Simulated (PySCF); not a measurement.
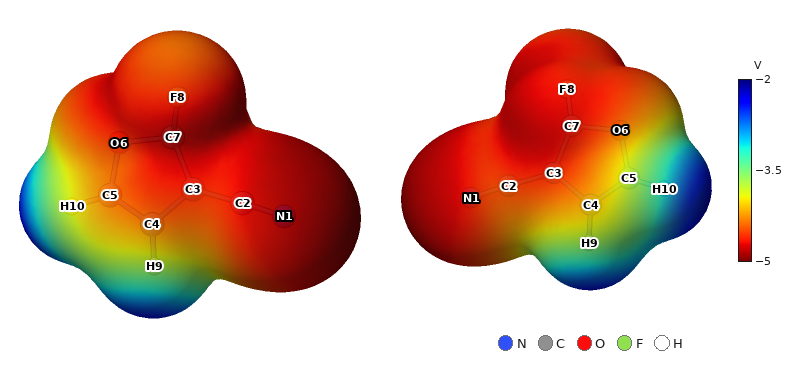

Figure. C₅H₂FNO, charge −1, doublet, SMILES `[N-]=[C]c1ccoc1F`. Electrostatic potential on the surface of electron density 0.001 a.u. (back view left, front view right).

Method: ωB97X/aug-cc-pVDZ; geometry: GFN2-xTB; program: PySCF. No frequency check shows the geometry to be a minimum. The stability of the open-shell solution wasn't checked. GFN2-xTB doesn't know the spin state, so this open-shell geometry is rough.

**Where are the extremes of the potential on the surface?**

Highest: −2.17 V, 1.3 Å from H10. Further maxima include −4.35 V, 1.7 Å from F8; −4.54 V, near C2 (1.98 Å) and C7 (2.17 Å), over C3 (2.2 Å). Lowest: −4.98 V, 2.0 Å from N1. The surface is sampled at points, so like sites can differ by a few per cent and only the strongest of them is named.

Time and hardware: the PySCF run behind this (10 atoms in its input) took 2.4 min on one thread of Intel Xeon at 2.5 GHz (Skylake/Cascade Lake). The host was shared with other jobs.
